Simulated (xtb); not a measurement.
**C2H5NO (SMILES NC1CO1): levels of theory compared**

Wanted: a comparison of 3 runs (GFN2-xTB, GFN0-xTB, GFN1-xTB) of C2H5NO. 

Program for the calculation: xtb 6.7.1 later snapshot.

3 further runs of the same task are left out: 3 set aside as unsound or not needed.

**1. The molecule**

The species is C2H5NO (9 atoms), meant as a singlet with charge 0. SMILES: `NC1CO1`. Geometry: optimised at GFN2-xTB. This is one conformer, not always the lowest.

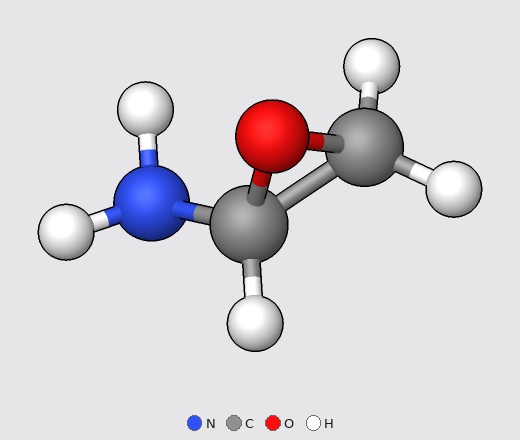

Viewed from a chosen angle; nitrogen blue, carbon grey, oxygen red, hydrogen white.

**2. Energy and gradient at GFN2-xTB (run 1)**

Contents of coord:

```
$coord
     -1.743990445895      1.766856132003     -0.722366708399  n
      0.465004907487      0.740942716205      0.371217799921  c
      0.733213736355     -1.973327608379      0.803058013921  c
      2.140209322445     -0.731758647239     -1.078939130855  o
     -2.524919766896      0.547529247349     -1.978335382609  h
     -1.374189940567      3.416227990837     -1.622310980730  h
      1.377610344852      2.041811283136      1.672823360041  h
      1.812039483642     -2.650681040490      2.406226069008  h
     -0.717944749268     -3.244905420379      0.116293745709  h
$end
```

On the command line:

```
$ xtb coord --grad --json --gfn 2 -c 0 -P 1 | tee xtb.out
```

What it wrote:

```text
* xtb version 6.7.1
[...]
          :  # basis functions                  21          :
[...]
          :  # electrons                        24          :
[...]
          :  Hamiltonian                  GFN2-xTB          :
[...]
          :  net charge                          0          :
          :  unpaired electrons                  0          :
[...]
   *** convergence criteria satisfied after 10 iterations ***
[...]
         ::                     SUMMARY                     ::
         :::::::::::::::::::::::::::::::::::::::::::::::::::::
         :: total energy             -13.778392508708 Eh    ::
         :: gradient norm              0.000639170203 Eh/a0 ::
         :: HOMO-LUMO gap              8.521082217044 eV    ::
         ::.................................................::
         :: SCC energy               -13.918210248884 Eh    ::
         :: -> isotropic ES            0.031988545352 Eh    ::
         :: -> anisotropic ES          0.000712134211 Eh    ::
         :: -> anisotropic XC          0.003896120963 Eh    ::
         :: -> dispersion             -0.003382468178 Eh    ::
         :: repulsion energy           0.139817740175 Eh    ::
         :: add. restraining           0.000000000000 Eh    ::
         :: total charge               0.000000000000 e     ::
         :::::::::::::::::::::::::::::::::::::::::::::::::::::
[...]
        12        2.0000           -0.3953709             -10.7586 (HOMO)
        13                         -0.0822269              -2.2375 (LUMO)
[...]
     #   Z          covCN         q      C6AA      α(0)
     1   7          2.630    -0.339    28.726     7.960
     2   6          3.663     0.181    17.955     6.078
     3   6          3.681     0.056    19.843     6.380
     4   8          1.701    -0.352    19.924     6.026
     5   1          0.860     0.166     1.298     1.785
     6   1          0.860     0.163     1.315     1.797
     7   1          0.925     0.037     2.494     2.470
     8   1          0.925     0.043     2.414     2.430
     9   1          0.925     0.046     2.374     2.410
[...]
     #   Z sym  total        # sym  WBO       # sym  WBO       # sym  WBO
 ---------------------------------------------------------------------------
     1   7      3.062 --     2      1.063     5      0.955     6      0.953
     2   6      3.918 --     1      1.063     3      0.982     7      0.959
                             4      0.910
     3   6      3.906 --     2      0.982     8      0.974     9      0.972
                             4      0.940
     4   8      1.966 --     3      0.940     2      0.910
     5   1      0.972 --     1      0.955
     6   1      0.973 --     1      0.953
     7   1      0.999 --     2      0.959
     8   1      0.998 --     3      0.974
     9   1      0.998 --     3      0.972
 ---------------------------------------------------------------------------
[...]
molecular dipole:
                 x           y           z       tot (Debye)
 q only:       -0.585       0.144       0.313
   full:       -0.421       0.090       0.092       1.120
molecular quadrupole (traceless):
[...]
          | TOTAL ENERGY              -13.778392508708 Eh   |
          | GRADIENT NORM               0.000639170203 Eh/α |
          | HOMO-LUMO GAP               8.521082217044 eV   |
           -------------------------------------------------
[...]
```

Standard error:

```text
normal termination of xtb
```

Run time: 0.017 s. Hardware: 1 thread of Arm Neoverse V2, shared host.

**3. Energy and forces at GFN0-xTB (run 2)**

Contents of detailed.inp:

```
$chrg 0
$spin 0
$end
```

Contents of input.xyz:

```xyz
9

N     -0.92288     0.93498    -0.38226
C      0.24607     0.39209     0.19644
C      0.38800    -1.04424     0.42496
O      1.13255    -0.38723    -0.57095
H     -1.33613     0.28974    -1.04689
H     -0.72719     1.80779    -0.85849
H      0.72900     1.08048     0.88522
H      0.95889    -1.40268     1.27332
H     -0.37992    -1.71713     0.06154
```

On the command line:

```
$ xtb input.xyz --grad --gfn 0 --input detailed.inp > xtb.out 2> xtb.err
```

What it wrote:

```text
* xtb version 6.7.1
[...]
          :  # basis functions                  26          :
[...]
          :  # electrons                        24          :
[...]
 Zeroth order Hamiltonian       ...        0 min,  0.000 sec ( 17.688%)
[...]
         ::                     SUMMARY                     ::
         :::::::::::::::::::::::::::::::::::::::::::::::::::::
         :: total energy             -13.165424772565 Eh    ::
         :: gradient norm              0.025244002646 Eh/a0 ::
         :: HOMO-LUMO gap              6.510244159361 eV    ::
         ::.................................................::
         :: H0 energy                -13.187452481910 Eh    ::
         :: repulsion energy           0.146992331378 Eh    ::
         :: electrostat energy        -0.086058349450 Eh    ::
         :: -> Gsolv                   0.000000000000 Eh    ::
         ::    -> Gsasa                0.000000000000 Eh    ::
         ::    -> Gshift               0.000000000000 Eh    ::
         :: dispersion energy         -0.001605104575 Eh    ::
         :: short-range corr.         -0.037301168008 Eh    ::
         :: add. restraining           0.000000000000 Eh    ::
         :: total charge               0.000000000000 e     ::
         :::::::::::::::::::::::::::::::::::::::::::::::::::::
[...]
        12        2.0000           -0.4134204             -11.2497 (HOMO)
        13                         -0.1741733              -4.7395 (LUMO)
[...]
     #   Z          covCN         q      C6AA      α(0)
     1   7          2.630    -1.153    59.158    11.515
     2   6          3.663     0.516    15.441     5.700
     3   6          3.681    -0.071    24.657     7.192
     4   8          1.701    -0.346    19.667     6.000
     5   1          0.860     0.409     0.463     1.065
     6   1          0.860     0.406     0.469     1.073
     7   1          0.925     0.034     2.535     2.490
     8   1          0.925     0.093     1.849     2.126
     9   1          0.925     0.113     1.670     2.021
[...]
     #   Z sym  total        # sym  WBO       # sym  WBO       # sym  WBO
 ---------------------------------------------------------------------------
     1   7      3.037 --     2      1.019     5      0.970     6      0.969
     2   6      3.904 --     1      1.019     3      0.994     7      0.969
                             4      0.928
     3   6      3.920 --     2      0.994     8      0.977     9      0.976
                             4      0.947
     4   8      2.005 --     3      0.947     2      0.928
     5   1      0.982 --     1      0.970
     6   1      0.984 --     1      0.969
     7   1      0.997 --     2      0.969
     8   1      0.998 --     3      0.977
     9   1      0.997 --     3      0.976
 ---------------------------------------------------------------------------
[...]
          | TOTAL ENERGY              -13.165424772565 Eh   |
          | GRADIENT NORM               0.025244002646 Eh/α |
          | HOMO-LUMO GAP               6.510244159361 eV   |
           -------------------------------------------------
[...]
```

Standard error:

```text
normal termination of xtb
```

It took 0.017 s on 1 thread of Arm Neoverse V2, shared host.

**4. Energy and forces at GFN1-xTB (run 3)**

Contents of .CHRG:

```
0
```

Contents of .UHF:

```
0
```

coord is that of step 2.

On the command line:

```
$ xtb coord --gfn 1 --json --grad > xtb.out
```

What it wrote:

```text
* xtb version 6.7.1
[...]
          :  # basis functions                  26          :
[...]
          :  # electrons                        24          :
[...]
          :  Hamiltonian                  GFN1-xTB          :
[...]
          :  net charge                          0          :
          :  unpaired electrons                  0          :
[...]
   *** convergence criteria satisfied after 9 iterations ***
[...]
         ::                     SUMMARY                     ::
         :::::::::::::::::::::::::::::::::::::::::::::::::::::
         :: total energy             -14.799222274446 Eh    ::
         :: gradient norm              0.015444685231 Eh/a0 ::
         :: HOMO-LUMO gap              8.106858748831 eV    ::
         ::.................................................::
         :: SCC energy               -14.935141535747 Eh    ::
         :: -> electrostatic           0.060646379354 Eh    ::
         :: repulsion energy           0.137922205787 Eh    ::
         :: dispersion energy         -0.002002944486 Eh    ::
         :: halogen bond corr.         0.000000000000 Eh    ::
         :: add. restraining           0.000000000000 Eh    ::
         :: total charge               0.000000000000 e     ::
         :::::::::::::::::::::::::::::::::::::::::::::::::::::
[...]
        12        2.0000           -0.4234680             -11.5232 (HOMO)
        13                         -0.1255464              -3.4163 (LUMO)
[...]
     #   Z sym  total        # sym  WBO       # sym  WBO       # sym  WBO
 ---------------------------------------------------------------------------
     1   7      2.991 --     2      1.028     5      0.945     6      0.940
     2   6      3.882 --     1      1.028     3      0.972     7      0.970
                             4      0.902
     3   6      3.879 --     8      0.978     9      0.978     2      0.972
                             4      0.920
     4   8      1.946 --     3      0.920     2      0.902
     5   1      0.964 --     1      0.945
     6   1      0.965 --     1      0.940
     7   1      1.013 --     2      0.970
     8   1      1.015 --     3      0.978
     9   1      1.013 --     3      0.978
 ---------------------------------------------------------------------------
[...]
          | TOTAL ENERGY              -14.799222274446 Eh   |
          | GRADIENT NORM               0.015444685231 Eh/α |
          | HOMO-LUMO GAP               8.106858748831 eV   |
           -------------------------------------------------
[...]
```

Standard error:

```text
normal termination of xtb
```

Wall time 0.017 s (1 thread of Arm Neoverse V2, shared host).

**5. All runs side by side**

```
run     level  energy (Eh)  dipole moment (D)  HOMO energy (eV)  LUMO energy (eV)  wall time
  1  GFN2-xTB   -13.778393               1.12            -10.76             -2.24    0.017 s
  2  GFN0-xTB   -13.165425               0.52            -11.25             -4.74    0.017 s
  3  GFN1-xTB   -14.799222               1.38            -11.52             -3.42    0.017 s
```

**6. What came out**

| quantity | value |
| --- | --- |
| run 3: total energy | -14.79922 Eh |
| run 3: dipole moment | 1.38 D |
| run 3: HOMO energy | -11.52 eV |
| run 3: LUMO energy | -3.42 eV |
| run 3: HOMO–LUMO gap | 8.11 eV |
| run 3: dispersion energy | -5.26 kJ/mol |
| run 3: largest force on an atom | 0.442 eV/Å |

**Reading.** The dipole moment (its size) runs from 0.52 D (GFN0-xTB) to 1.38 D (GFN1-xTB). The HOMO–LUMO gap runs from 6.51 eV (GFN0-xTB) to 8.52 eV (GFN2-xTB). Force-field and semi-empirical energies have zeros of their own, so their totals don't compare. All runs together took 0.051 s, the longest 0.017 s.
